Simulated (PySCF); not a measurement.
Run report: C4H11GeP, NMR shielding calculation

System: C4H11GeP, SMILES C=C[P]([GeH3])CC.
Method: GIAO PBE0/pcSseg-1 NMR shielding, non-relativistic, gas phase (PySCF 2.14.0).

The geometry comes from this level: GFN2-xTB, MD frame at 625 fs, 600 K. It belongs to a series of runs on one base structure; here: MD frame at 625 fs, 600 K. Figures and captions count atoms from 1; the log counts them from 0 in places.

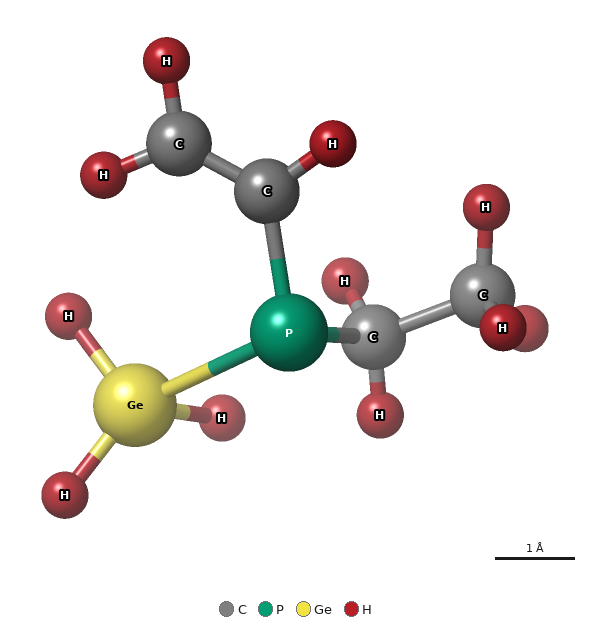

The structure as given in the input (ball-and-stick view, seen at a tilt). Sticks mark near contacts.

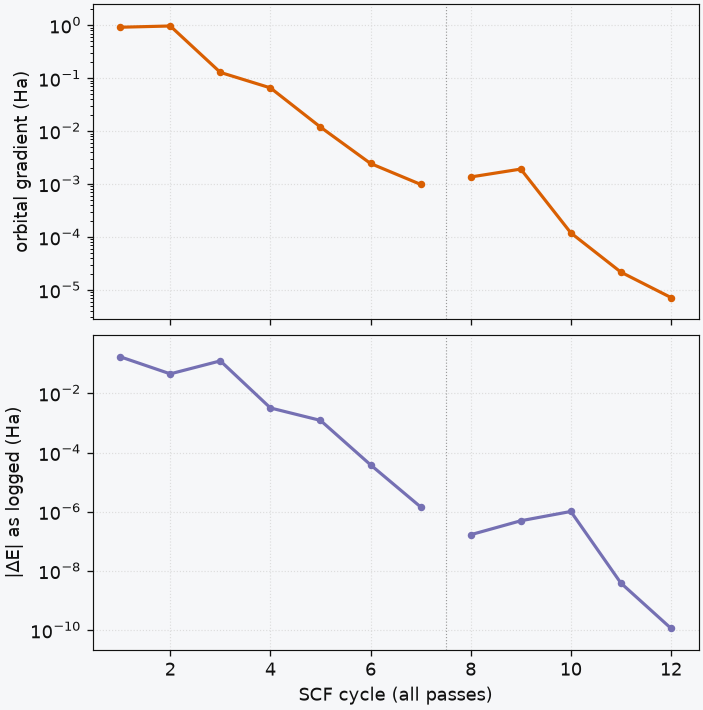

Convergence of the self-consistent field: orbital gradient and size of the energy change against the SCF cycle. The dotted line marks the change from a coarse to the final integration grid. The first 7 cycles use a coarse grid, the final grid takes over at cycle 8, and the field converges after 12 cycles in all.

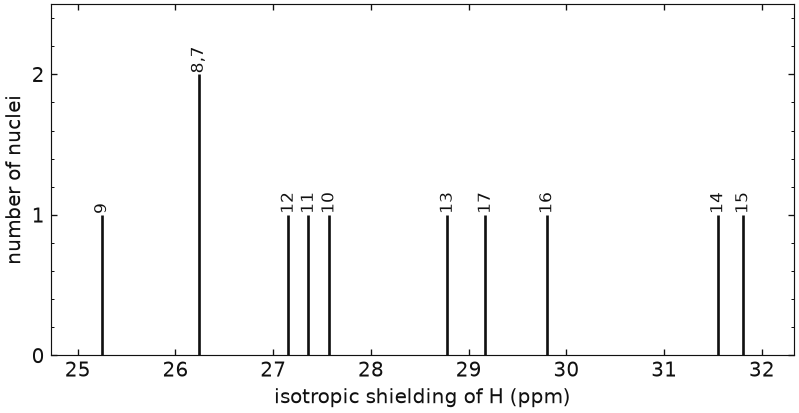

Isotropic shieldings of the hydrogen nuclei in this fixed geometry, labelled by atom number; shielding grows to the right, so chemical shift grows to the left. The least shielded is H9 (25.2 ppm), the most shielded H15 (31.8 ppm).

The input and output of the run follow.

## Input
```
{"job": {"kind": "nmr", "xc": "PBE0", "basis": "pcSseg-1", "pop": false}, "charge": 0, "multiplicity": 1}
C      0.770500    -1.401000     0.992300
C      0.103500    -0.653400     1.800200
P     -0.149100     1.143200     1.657900
Ge     0.287500     1.661000    -0.815300
C     -1.922500     1.136800     1.372800
C     -2.617400     0.823300     2.717700
H      0.927200    -2.450300     1.095700
H      1.292000    -1.139900     0.103600
H     -0.312400    -1.121200     2.664800
H      1.047000     2.714600    -1.489600
H      0.482100     0.376500    -1.631500
H     -1.295200     1.802400    -0.874200
H     -2.212000     0.291600     0.688900
H     -2.175200     2.090500     1.084600
H     -2.167000     1.372600     3.475100
H     -3.568800     1.197100     2.453200
H     -2.494100    -0.247800     3.089100
```

The first line tells a small driver script what to run in PySCF; the rest is the geometry in Å.

Run as:
```bash
OMP_NUM_THREADS=1 python <driver script> task.json out
```

## Log
```
coarse grid: 61744 points
cycle   1  E = -2576.3837118676  dE = -1.709e-01  |g| = 9.208e-01  |ddm| = 3.796e+00
cycle   2  E = -2576.3383790057  dE =  4.533e-02  |g| = 9.723e-01  |ddm| = 1.155e+00
cycle   3  E = -2576.4625491008  dE = -1.242e-01  |g| = 1.289e-01  |ddm| = 8.414e-01
cycle   4  E = -2576.4657483916  dE = -3.199e-03  |g| = 6.573e-02  |ddm| = 2.304e-01
cycle   5  E = -2576.4669641989  dE = -1.216e-03  |g| = 1.192e-02  |ddm| = 7.653e-02
cycle   6  E = -2576.4670026219  dE = -3.842e-05  |g| = 2.446e-03  |ddm| = 1.611e-02
cycle   7  E = -2576.4670040808  dE = -1.459e-06  |g| = 9.850e-04  |ddm| = 3.929e-03
final grid: 128888 points
cycle   8  E = -2576.4670382620  dE =  1.683e-07  |g| = 1.360e-03  |ddm| = 3.740e-03
cycle   9  E = -2576.4670377642  dE =  4.978e-07  |g| = 1.918e-03  |ddm| = 3.794e-03
cycle  10  E = -2576.4670387897  dE = -1.025e-06  |g| = 1.192e-04  |ddm| = 2.134e-03
cycle  11  E = -2576.4670387936  dE = -3.921e-09  |g| = 2.160e-05  |ddm| = 1.480e-04
cycle  12  E = -2576.4670387937  dE = -1.164e-10  |g| = 7.150e-06  |ddm| = 3.205e-05
converged SCF energy = -2576.4670387937

GIAO shielding tensors (ppm)
atom      isotropic    diamagn.    paramagn.     s11        s22        s33       span
  0 C       60.388     256.387    -195.999    -38.442     54.672    164.933    203.376
  1 C       51.275     263.877    -212.602    -67.698     52.217    169.305    237.003
  2 P      301.456     967.857    -666.401    210.247    306.363    387.758    177.511
  3 Ge    1518.283    2760.560   -1242.276   1378.833   1478.328   1697.689    318.855
  4 C      152.360     258.290    -105.930    138.778    154.250    164.052     25.274
  5 C      171.406     247.171     -75.765    148.537    174.961    190.720     42.184
  6 H       26.253      30.786      -4.533     23.812     25.354     29.592      5.781
  7 H       26.219      34.399      -8.180     22.655     25.198     30.803      8.148
  8 H       25.246      32.346      -7.100     22.919     23.909     28.909      5.990
  9 H       27.571      30.870      -3.299     21.030     21.389     40.295     19.265
 10 H       27.361      31.551      -4.190     21.390     23.370     37.321     15.931
 11 H       27.155      31.725      -4.571     19.962     26.708     34.794     14.832
 12 H       28.783      34.018      -5.235     24.713     29.884     31.752      7.039
 13 H       31.549      36.720      -5.170     25.092     32.839     36.717     11.624
 14 H       31.806      29.873       1.933     27.597     30.591     37.231      9.634
 15 H       29.800      27.147       2.653     23.113     28.055     38.233     15.120
 16 H       29.171      27.703       1.468     24.618     28.053     34.843     10.224
```

## Results in brief

| quantity | value |
| --- | --- |
| outcome | converged |
| total energy | −2576.467039 hartree |
| HOMO | −6.33 eV |
| LUMO | −0.81 eV |
| dipole moment | 0.78 D |
| isotropic shielding, C | 51.3 to 171.4 ppm |
| isotropic shielding, P | 301.5 ppm |
| isotropic shielding, Ge | 1518.3 ppm |
| isotropic shielding, H | 25.2 to 31.8 ppm |
| hardware | 1 CPU thread, shared host |
| wall time | 74 s |
| peak memory | 0.86 GiB |

## Notes

Spin–orbit coupling is left out, which matters for the heavy atoms.

Hardware used: one thread of Intel Xeon at 2.5 GHz. The machine was shared with other jobs.
